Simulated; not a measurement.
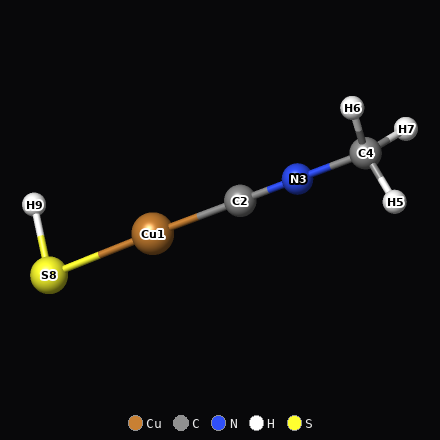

The system is Cu(CNMe)(SH) (C₂H₄CuNS); the picture shows the reference structure. 
- Coordinates scanned: (1) angle C2–N3–C4 (carried through 180); (2) change of the bonds N3–C2, N3–C4, all alike.
- Nothing is relaxed (all other coordinates rigid).
- Grid: 11 × 11 points.
- Points are written as (first, second).
- Energies are in kcal/mol, from the lowest grid point.
- Method: RKS PBE-D4/def2-SVP.

Its coordinates:

```xyz
9

Cu    0.1346    0.0637   -2.1300
C     0.1329    0.0629   -0.3233
N     0.1257    0.0596    0.8604
C     0.1203    0.0566    2.2687
H     1.0349    0.5505    2.6559
H     0.0905   -0.9836    2.6537
H    -0.7657    0.6027    2.6533
S     0.1799    0.0853   -4.2817
H    -1.0531   -0.4977   -4.3572
```

Range: angle C2–N3–C4 (carried through 180) from 140 to 220°; change of the bonds N3–C2, N3–C4, all alike from −0.143 to 0.220 Å.

What will the energy surface look like?

The lowest grid point is at (180°, 0.003 Å). No other kind of well shows on this grid. The highest grid point, (220°, −0.143 Å), lies 62.9 kcal/mol above the lowest. Round the minimum the two coordinates are nearly uncoupled.

| second ↓, first → | 140 | 148 | 156 | 164 | 172 | 180 | 188 | 196 | 204 | 212 | 220 |
| --- | --- | --- | --- | --- | --- | --- | --- | --- | --- | --- | --- |
| 0.220 | 47.8 | 48.8 | 49.9 | 50.8 | 51.4 | 51.6 | 51.4 | 50.8 | 49.8 | 48.8 | 47.8 |
| 0.184 | 36.3 | 36.8 | 37.5 | 38.1 | 38.6 | 38.7 | 38.6 | 38.1 | 37.5 | 36.8 | 36.3 |
| 0.148 | 25.9 | 25.9 | 26.2 | 26.5 | 26.8 | 26.9 | 26.8 | 26.5 | 26.2 | 25.9 | 25.9 |
| 0.111 | 16.9 | 16.4 | 16.2 | 16.2 | 16.3 | 16.3 | 16.3 | 16.2 | 16.2 | 16.4 | 16.9 |
| 0.075 | 10.3 | 9.2 | 8.5 | 8.2 | 8.1 | 8.0 | 8.1 | 8.2 | 8.5 | 9.2 | 10.3 |
| 0.039 | 6.4 | 4.7 | 3.6 | 2.8 | 2.4 | 2.3 | 2.5 | 2.8 | 3.6 | 4.7 | 6.5 |
| 0.003 | 6.1 | 3.7 | 2.0 | 0.8 | 0.2 | 0.0 | 0.2 | 0.9 | 2.0 | 3.7 | 6.1 |
| −0.034 | 10.4 | 7.2 | 4.9 | 3.3 | 2.4 | 2.1 | 2.4 | 3.3 | 4.9 | 7.2 | 10.4 |
| −0.070 | 20.1 | 16.2 | 13.2 | 11.1 | 9.9 | 9.5 | 9.9 | 11.2 | 13.3 | 16.2 | 20.2 |
| −0.106 | 36.8 | 32.0 | 28.3 | 25.8 | 24.2 | 23.7 | 24.2 | 25.8 | 28.4 | 32.1 | 36.9 |
| −0.143 | 62.8 | 57.1 | 52.7 | 49.5 | 47.6 | 47.0 | 47.7 | 49.6 | 52.7 | 57.2 | 62.9 |

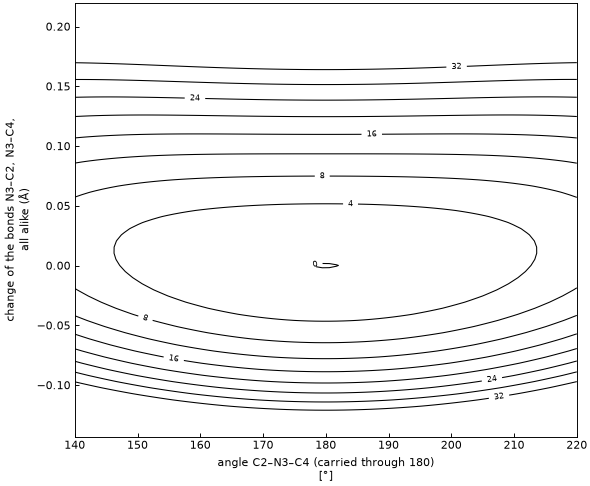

The picture shows contour lines labelled in kcal/mol (none above 32). Between grid points the surface is interpolated.

The whole map (121 points run) took 19 min on 1 thread of Arm Neoverse N1 (shared host).
